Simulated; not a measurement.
Run report: Mo$_{4}$S$_{9}$, geometry relaxation (part 1 of 3)

- system: Mo$_{4}$S$_{9}$ (slab, 13 atoms in the cell)
- method: DFT PBE+D3(BJ), scalar-relativistic, plane waves, PAW, PAW set soft_1, spin-polarised

The input holds or restrains some coordinates. Forces given for the steps count only the free coordinates.

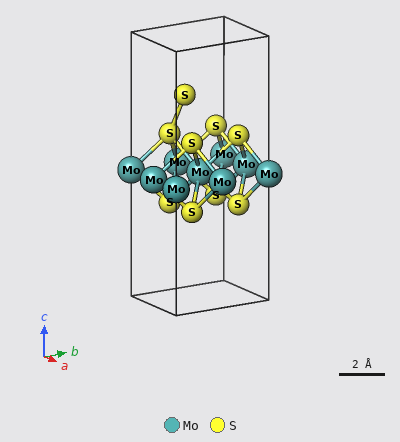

*The starting structure (ball-and-stick view of the cell of the calculation, with the vacuum cut short, seen slightly off an axis). An atom can appear more than once, as a periodic image.*

Near neighbours in the periodic cell (some may lie outside the picture): Mo has 6 S at 2.40 Å; S has 3 Mo at 2.40 Å and 1 S at 2.06 Å; S has 3 Mo at 2.40 Å; S has 1 S at 2.06 Å.

**Input file**
```yaml
crystal:
  lattice:
    - [6.3080736968, 0.0, 0.0]
    - [-3.1540368484, 5.4629520704, 0.0]
    - [0.0, 0.0, 18.6349133952]
  atoms:
    - { symbol: Mo, position: [0.0, 0.0, 0.2987648281] }
    - { symbol: Mo, position: [0.0, 0.5, 0.2987648281] }
    - { symbol: Mo, position: [0.5, 0.0, 0.2987648281] }
    - { symbol: Mo, position: [0.5, 0.5, 0.2987648281] }
    - { symbol: S, position: [0.1666666667, 0.3333333333, 0.3828788062] }
    - { symbol: S, position: [0.1666666667, 0.8333333333, 0.3828788062] }
    - { symbol: S, position: [0.6666666667, 0.3333333333, 0.3828788062] }
    - { symbol: S, position: [0.6666666667, 0.8333333333, 0.3828788062] }
    - { symbol: S, position: [0.1666666667, 0.3333333333, 0.21465085] }
    - { symbol: S, position: [0.1666666667, 0.8333333333, 0.21465085] }
    - { symbol: S, position: [0.6666666667, 0.3333333333, 0.21465085] }
    - { symbol: S, position: [0.6666666667, 0.8333333333, 0.21465085] }
    - { symbol: S, position: [0.3333333333, 0.4166666667, 0.4818405613], spin: 2.0 }
basis:
  ecutwfc: 420
kpoints:
  mp_grid: { grid: [6, 6, 1] }
hamiltonian:
  xc: pbe
  pseudopotentials: { kind: paw, paw: { folder: soft_1 } }
  dispersion: d3bj
scf:
  occupations: { method: gaussian, width: 0.05 }
output:
  forces: true
  eigenvalues: true
  populations: true
  write_density: true
  write_potential: true
  elf: true
  volumetric_format: npy
magnetization:
  spin_polarized: true
relax:
  adjacent_minimum: "off"
  f_tol: 0.025
  max_steps: 16
  constraints:
    - { sites: [0, 1, 2, 3, 4, 5, 6, 7, 8, 9, 10, 11] }
    - { sites: [12], fix: xy }
efield:
  axis: 3
  dipole_correction: true
  ramp_width: 0.04
```

Command:
```bash
dft run input.yaml --threads 4 --pin off --max-ram 12288MiB --backend cpu --events-out ev --progress --plain --runs-dir out
```

**The program's output**
```
Engine: dft, aarch64-unknown-linux-gnu
Pseudopotentials: kind: paw
Pseudopotential: Mo, paw, valence charge 14, recommended cutoff 420 eV (normal), [file]
Pseudopotential: S, paw, valence charge 6, recommended cutoff 420 eV (normal), [file]
Functional definition: PBE
  parameter kappa = 0.804
  parameter beta = 0.06672455060314922
  exchange = pbe_x(kappa = kappa, mu = beta*pi^2/3)
  correlation = pbe_c(beta = beta)
Crystal: 13 atoms, lattice volume = 642.172 Å³
Basis set: ecut = 420 eV, 12543 PW (Γ), exchange–correlation on 90×90×250 points (8 copies of the dense FFT grid, shifted against one another)
Bands: 69, of which v1, the nominal top of the filled ones, is band 55 counted from 1 (54 counted from 0)
Symmetry: 2 space group operations
k-points: 13 of 36 (time reversal used)
Non-local potential: Mo, projectors of the file, l = 0: 3, l = 1: 2, l = 2: 2, l = 3: 1
Non-local potential: S, projectors of the file, l = 0: 2, l = 1: 2, l = 2: 1
PAW form: soft (Blöchl's): semilocal exchange-correlation on the pseudo side does not see the compensation charge
PAW one-centre angular grid: Mo, 590 points (default); XC on 64 Gauss nodes
PAW one-centre angular grid: S, 110 points (default); XC on 64 Gauss nodes
Initial density: superposition of atomic densities (neutral atoms: chi_scale 0, normalization atom)
Starting moments: Σ|m| = 2 μB on 1 of 13 sites
Initial wavefunctions: pseudopotential atomic-orbital guess
Functional: x = pbe(κ = 0.804, μ = 0.2195149727645171), c = pbe(β = 0.06672455060314922)
SCF iter   1: F=—  HF=-27959.683669 eV  |F-HF|=—  |Δ(HF+E_count)|=         —  Δρ=2.63e-2 (↑2.63e-2 ↓2.63e-2)  dr2=2.47e1  dr2_m=3.44e-1  M=0.259 μB ∫|m|=0.827 μB  β_m=0.34  ethr=3.10e-3  p=0.000 e·Å  D=2.45e-7 V/Å  ΔV_dip=-0.00 eV  dr2_dipole=7.60e-5  V_vac-E_F(+/−)=5.23/5.23 eV  ⟨swp⟩=10.2  Hψ=10471  notcnv=0
Mixer restart at iter 1: flushing history
efield: sawtooth ramp at fractional position 0.8282 (placed from the atoms, in the widest stretch of the axis that holds none; the zero of the levels goes with the place), width 0.0400; the density the first Hamiltonian is built on has a dipole p = 0.000 e·Å; the dipole correction subtracts the counter field D = 2.45e-7 V/Å, which shifts the + side's vacuum level by -0.00 eV against the − side's; the planar-averaged density in the ramp window peaks in size at 1.5e-6 e/Å³
preconditioner: auto → LDOS  [metal: Δε(μ)=0.008 eV  Ē_g=8.645 eV  σ=0.050 eV  W_gap=0.09  n_scr=84 (ndim 8)  ℏωp=12.9 eV  f_vac=0.599  D(μ)=7.01/eV (n_scr^D=38)]
spin=Collinear: LDOS preconditioning applied to the charge; magnetization (m = ρ↑ − ρ↓) channel mixes plain (no charge-response kernel on spin).
SCF iter   2: F=—  HF=-27955.728731 eV  |F-HF|=—  |Δ(HF+E_count)|=    3.95e0  Δρ=1.38e-2 (↑1.37e-2 ↓1.38e-2)  dr2=4.77e0  dr2_m=2.22e-1  M=0.002 μB ∫|m|=0.693 μB  β_m=0.30  ethr=3.10e-3  p=0.019 e·Å  D=5.21e-3 V/Å  ΔV_dip=-0.10 eV  dr2_dipole=8.14e-2  V_vac-E_F(+/−)=5.26/5.36 eV  ⟨swp⟩=3.0  Hψ=3782  notcnv=0  defer=174  κ⁻¹=1.0e0(r=1)
preconditioner: auto → Resta (q_TF=auto, 2.033 Å⁻¹)  ε∞=3.5  [insulator: Δε(μ)=0.162 eV  Ē_g=8.142 eV  σ=0.050 eV  W_gap=0.98  n_scr=84 (ndim 8)  ℏωp=12.9 eV  f_vac=0.602  D(μ)=0.18/eV (n_scr^D=0)  ε∞_Penn≈3.5  vacuum switching on, ρ_ref=4.8e-3 e/Å³]
spin=Collinear: Resta preconditioning applied to the charge; magnetization (m = ρ↑ − ρ↓) channel mixes plain (no charge-response kernel on spin).
density mixer auto → broyden: gapped, with many states about μ (density of states about μ 0.39 of a free-electron gas's, 84 screened modes)
SCF iter   3: F=—  HF=-27955.517963 eV  |F-HF|=—  |Δ(HF+E_count)|=   2.11e-1  Δρ=7.41e-3 (↑7.40e-3 ↓7.41e-3)  dr2=8.48e-1  dr2_m=9.25e-2  M=0.000 μB ∫|m|=0.549 μB  β_m=0.30  ethr=3.10e-3  p=-0.070 e·Å  D=-1.97e-2 V/Å  ΔV_dip=0.37 eV  dr2_dipole=2.60e-3  V_vac-E_F(+/−)=5.60/5.23 eV  ⟨swp⟩=3.3  Hψ=3076  notcnv=0  defer=174  κ⁻¹=2.5e-1(r=2)
SCF iter   4: F=—  HF=-27955.570668 eV  |F-HF|=—  |Δ(HF+E_count)|=   5.27e-2  Δρ=5.82e-3 (↑5.53e-3 ↓5.82e-3)  dr2=3.35e-1  dr2_m=6.25e-2  M=0.000 μB ∫|m|=0.449 μB  β_m=1.00  ethr=7.71e-4  p=-0.062 e·Å  D=-1.74e-2 V/Å  ΔV_dip=0.32 eV  dr2_dipole=3.23e-3  V_vac-E_F(+/−)=5.53/5.21 eV  ⟨swp⟩=2.5  Hψ=2344  notcnv=0  defer=186  κ⁻¹=7.6e-3(r=3)
SCF iter   5: F=—  HF=-27955.774263 eV  |F-HF|=—  |Δ(HF+E_count)|=   2.04e-1  Δρ=1.31e-3 (↑1.17e-3 ↓1.31e-3)  dr2=3.41e-2  dr2_m=1.70e-3  M=0.000 μB ∫|m|=0.155 μB  β_m=0.30  ethr=3.05e-4  p=-0.101 e·Å  D=-2.84e-2 V/Å  ΔV_dip=0.53 eV  dr2_dipole=9.81e-4  V_vac-E_F(+/−)=5.67/5.14 eV  ⟨swp⟩=2.9  Hψ=2972  notcnv=0  defer=186  κ⁻¹=7.8e-4(r=4)
SCF iter   6: F=—  HF=-27955.815462 eV  |F-HF|=—  |Δ(HF+E_count)|=         —  Δρ=7.67e-4 (↑7.67e-4 ↓7.59e-4)  dr2=9.78e-3  dr2_m=1.08e-3  M=0.000 μB ∫|m|=0.049 μB  β_m=0.50  ethr=3.10e-5  p=-0.117 e·Å  D=-3.28e-2 V/Å  ΔV_dip=0.61 eV  dr2_dipole=1.42e-4  V_vac-E_F(+/−)=5.74/5.12 eV  ⟨swp⟩=2.8  Hψ=2920  notcnv=0  defer=185  κ⁻¹=7.8e-4(r=4)
SCF iter   7: F=—  HF=-27955.807117 eV  |F-HF|=—  |Δ(HF+E_count)|=   8.35e-3  Δρ=4.00e-4 (↑4.00e-4 ↓4.00e-4)  dr2=2.72e-3  dr2_m=2.33e-4  M=0.000 μB ∫|m|=0.040 μB  β_m=0.30  ethr=8.89e-6  p=-0.123 e·Å  D=-3.46e-2 V/Å  ΔV_dip=0.65 eV  dr2_dipole=3.22e-5  V_vac-E_F(+/−)=5.75/5.11 eV  ⟨swp⟩=2.2  Hψ=2762  notcnv=0  defer=185  κ⁻¹=1.3e-4(r=5)
SCF iter   8: F=—  HF=-27955.802860 eV  |F-HF|=—  |Δ(HF+E_count)|=   4.26e-3  Δρ=2.79e-4 (↑2.22e-4 ↓2.79e-4)  dr2=7.81e-4  dr2_m=1.98e-4  M=0.000 μB ∫|m|=0.031 μB  β_m=0.30  ethr=2.47e-6  p=-0.127 e·Å  D=-3.57e-2 V/Å  ΔV_dip=0.67 eV  dr2_dipole=7.10e-8  V_vac-E_F(+/−)=5.76/5.09 eV  ⟨swp⟩=2.0  Hψ=2768  notcnv=0  defer=185  κ⁻¹=1.7e-5(r=6)
SCF iter   9: F=—  HF=-27955.802785 eV  |F-HF|=—  |Δ(HF+E_count)|=   7.50e-5  Δρ=1.43e-4 (↑1.13e-4 ↓1.43e-4)  dr2=1.75e-4  dr2_m=6.93e-5  M=0.000 μB ∫|m|=0.012 μB  β_m=0.30  ethr=7.10e-7  p=-0.127 e·Å  D=-3.59e-2 V/Å  ΔV_dip=0.67 eV  dr2_dipole=2.40e-8  V_vac-E_F(+/−)=5.75/5.08 eV  ⟨swp⟩=2.2  Hψ=2720  notcnv=0  defer=185  κ⁻¹=1.3e-5(r=7)
SCF iter  10: F=—  HF=-27955.803098 eV  |F-HF|=—  |Δ(HF+E_count)|=   3.13e-4  Δρ=5.80e-5 (↑5.80e-5 ↓5.46e-5)  dr2=2.58e-5  dr2_m=1.29e-5  M=0.000 μB ∫|m|=0.004 μB  β_m=0.34  ethr=1.59e-7  p=-0.127 e·Å  D=-3.59e-2 V/Å  ΔV_dip=0.67 eV  dr2_dipole=4.14e-7  V_vac-E_F(+/−)=5.74/5.07 eV  ⟨swp⟩=2.5  Hψ=2823  notcnv=0  defer=185  κ⁻¹=8.5e-7(r=8)
SCF iter  11: F=—  HF=-27955.803035 eV  |F-HF|=—  |Δ(HF+E_count)|=   6.26e-5  Δρ=2.34e-5 (↑2.32e-5 ↓2.34e-5)  dr2=7.20e-6  dr2_m=1.96e-6  M=0.000 μB ∫|m|=0.003 μB  β_m=0.30  ethr=2.35e-8  p=-0.128 e·Å  D=-3.60e-2 V/Å  ΔV_dip=0.67 eV  dr2_dipole=1.59e-9  V_vac-E_F(+/−)=5.74/5.07 eV  ⟨swp⟩=2.9  Hψ=2872  notcnv=0  defer=185  κ⁻¹=1.5e-6(r=8)
SCF iter  12: F=—  HF=-27955.803018 eV  |F-HF|=—  |Δ(HF+E_count)|=   1.72e-5  Δρ=1.35e-5 (↑1.35e-5 ↓1.32e-5)  dr2=1.57e-6  dr2_m=7.21e-7  M=0.000 μB ∫|m|=0.002 μB  β_m=0.30  ethr=6.55e-9  p=-0.128 e·Å  D=-3.60e-2 V/Å  ΔV_dip=0.67 eV  dr2_dipole=5.99e-9  V_vac-E_F(+/−)=5.74/5.07 eV  ⟨swp⟩=2.1  Hψ=2802  notcnv=0  defer=185  κ⁻¹=6.6e-6(r=8)
SCF iter  13: F=—  HF=-27955.803016 eV  |F-HF|=—  |Δ(HF+E_count)|=   2.39e-6  Δρ=9.55e-6 (↑9.55e-6 ↓8.89e-6)  dr2=6.30e-7  dr2_m=3.37e-7  M=0.000 μB ∫|m|=0.001 μB  β_m=0.30  ethr=1.43e-9  p=-0.128 e·Å  D=-3.61e-2 V/Å  ΔV_dip=0.67 eV  dr2_dipole=4.58e-9  V_vac-E_F(+/−)=5.74/5.07 eV  ⟨swp⟩=2.2  Hψ=2693  notcnv=0  defer=185  κ⁻¹=1.1e-6(r=8)
SCF iter  14: F=—  HF=-27955.803017 eV  |F-HF|=—  |Δ(HF+E_count)|=   6.10e-7  Δρ=4.13e-6 (↑4.13e-6 ↓3.65e-6)  dr2=1.19e-7  dr2_m=6.11e-8  M=0.000 μB ∫|m|=0.000 μB  β_m=0.30  ethr=5.72e-10  p=-0.128 e·Å  D=-3.61e-2 V/Å  ΔV_dip=0.67 eV  dr2_dipole=1.83e-9  V_vac-E_F(+/−)=5.74/5.07 eV  ⟨swp⟩=2.8  Hψ=2834  notcnv=0  defer=185  κ⁻¹=9.2e-6(r=8)
SCF iter  15: F=-27955.803016 eV  HF=-27955.803016 eV  |F-HF|=1.14e-8  |Δ(HF+E_count)|=   1.25e-7  Δρ=1.15e-6 (↑1.15e-6 ↓1.00e-6)  dr2=2.43e-8  dr2_m=3.29e-9  M=0.000 μB ∫|m|=0.000 μB  ethr=1.08e-10  p=-0.128 e·Å  D=-3.61e-2 V/Å  ΔV_dip=0.67 eV  dr2_dipole=9.32e-10  V_vac-E_F(+/−)=5.74/5.07 eV  ⟨swp⟩=19.9  Hψ=16877  notcnv=0
WARN: the starting moments were not kept: the SCF closed with an absolute magnetisation of 1.8e-4 μB, where they sum to 2 μB in size (1 site). That is at most 0.1 of that sum. Measured as dr2_m measures the in/out step, that magnetisation stands 1.6e-9 eV from none, at or under the dr2_threshold of 1.6e-5 eV: it is no larger than a step whose dr2_m would equal this threshold. The system may hold no moment; this SCF shows only that its start led to no more than that. To try another start: raise the starting moments (crystal.atoms[].spin, magnetization.per_species, magnetization.initial_magnetization, or on a non-collinear deck that types none of these the spinor_matrix: blocks that start its atoms; where the total moment is fixed, keep their sum and leave initial_magnetization as it is; typed ones take the place of any that the run laid by itself, positive ones on a crystal's lanthanoids without a Hubbard term where scf.initial_density.shell_occupations: [] is typed) or, if the notice of its spin-set hold's release reads "site moments contracting" or "site moments show no strong build", lengthen the hold (scf.mixing.spin_hold: { on: { confirm: 4 } }). Each may lead to a state that holds a moment. A second SCF, from the converged charge density, with the starting moments and any scf.initial_density.shell_occupations laid on it anew, would have followed, and was not run: the deck does not ask for one (magnetization.retry_lost_moments is false, the default). To let it run, set magnetization.retry_lost_moments: true and run the deck again, where that key's refused combinations let it; where memory then withholds it, that run's warning says so.
SCF 1 converged in 15 iterations: F = -27955.803016 eV  dr2 = 2.43e-8
  greatest PAW one-centre occupation: 0.999 electrons in one spin orbital (limit 2), on the Mo atom at site 2 (counted from 0), in its partial waves of l = 0
relax step   1: F+E_penalty+E_count = -27955.80301641 eV  Δ(F+E_penalty+E_count) = +0.000e0 eV  max|allowed force component| = 5.403e-1 eV/Å  Δτ_max = 0.0000 Å  (15 SCF iters, dr2 threshold 1.56e-5 eV, accepted)
Initial density: handed on by an earlier stage of this run
Starting moments: Σ|m| = 2 μB on 1 of 13 sites; this step starts from the density that it was given
Initial wavefunctions: those handed on with the density
iter 1 solved again at ethr=7.79e-6 eV; its pass at ethr=3.10e-3 eV (dr2=8.56e-3 eV) is discarded
```

Run time: the PBE+D3(BJ) relaxation behind this (13 atoms in its input) took 4.7 min on 4 threads of Arm Neoverse N1, with a peak memory of 1.8 GiB. The host was shared, so the time is rough. The program was a development build.
